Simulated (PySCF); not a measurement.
# Run report: C$_{2}$H$_{8}$N$_{2}$, single-point calculation

The run: single-point calculation of C$_{2}$H$_{8}$N$_{2}$, multiplicity 3. Method and program: TPSS/6-31G*, UKS (PySCF 2.14.0).

The geometry is that of the parent species in another charge or spin state. The geometry comes from this level: GFN2-xTB.

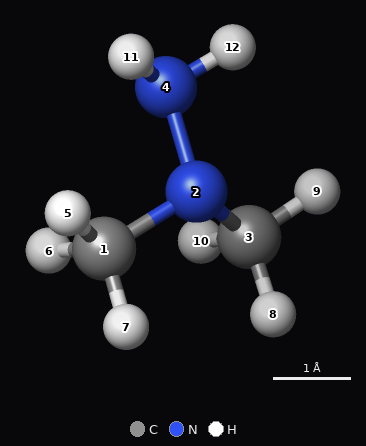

The structure as given in the input (ball-and-stick view, seen at a tilt; atoms are numbered from 1 in the order of the input). Bond lengths as drawn: C–H 1.09 to 1.10 Å, C–N 1.45 Å, H–N 1.02 Å and N–N 1.47 Å.

Input file (run.py):
```python
from pyscf import gto, dft

molecule = gto.Mole()
molecule.atom = '''
C       -0.559980       1.035540      -0.588440
N        0.247790      -0.145530      -0.350120
C        0.952000      -0.051040       0.915020
N       -0.649160      -1.302250      -0.280620
H       -1.054000       0.936700      -1.554780
H       -1.323210       1.188190       0.185890
H        0.098440       1.901060      -0.619870
H        1.632130       0.796120       0.866120
H        1.533970      -0.959730       1.062520
H        0.273330       0.076160       1.767920
H       -1.107430      -1.355780      -1.188670
H       -0.043870      -2.119440      -0.214950
'''
molecule.verbose = 3
molecule.spin = 2
molecule.basis = '6-31g*'
molecule.max_memory = 1860
molecule.build()

calc0 = dft.UKS(molecule, xc='tpss')
calc0.conv_tol = 1e-10
calc0.grids.level = 5
calc0.kernel()
if not calc0.converged:
    calc0 = calc0.newton().run(calc0.mo_coeff, calc0.mo_occ)

etot = calc0.e_tot
print('Final energy', etot)
```

Hardware: 1 thread of Arm Neoverse V1, 112 GiB of memory available, shared host.

Command:
```bash
OMP_NUM_THREADS=1 python run.py
```

What the program printed:
```
WARN: HOMO 0.018316226787626 >= LUMO -0.233412384608034

WARN: HOMO 0.019855846558154 >= LUMO -0.20295668914537

WARN: HOMO 0.038174953899639 >= LUMO -0.153119217166036

WARN: HOMO 0.0326909275920575 >= LUMO -0.17612040364588

WARN: HOMO 0.0252684598955395 >= LUMO -0.185389963597973

WARN: HOMO 0.0263528693236927 >= LUMO -0.179867599332494

WARN: HOMO 0.0255079844156265 >= LUMO -0.180587036633542

WARN: HOMO 0.0256297491628246 >= LUMO -0.180183361972079

WARN: HOMO 0.0255637257411325 >= LUMO -0.18017684124811

WARN: HOMO 0.0255475711502275 >= LUMO -0.180164396101117

WARN: HOMO 0.0255566863820027 >= LUMO -0.180149338309896

WARN: HOMO 0.0255538631760435 >= LUMO -0.180151609638993

WARN: HOMO 0.0255544062781672 >= LUMO -0.18015092436677

WARN: HOMO 0.0255540196628523 >= LUMO -0.180150361797181

WARN: HOMO 0.0255544592422323 >= LUMO -0.180150459304999

converged SCF energy = -190.2935100732  <S^2> = 2.0040268  2S+1 = 3.0026833
Final energy -190.29351007320034
```

Summary:

| quantity | value |
| --- | --- |
| outcome | converged |
| total energy | −190.293510 hartree |
| basis functions | 72 |
| ⟨S²⟩ | 2.004 |
| dipole moment | 1.73 D |
| wall time | 93 s |
| peak memory | 0.45 GiB |
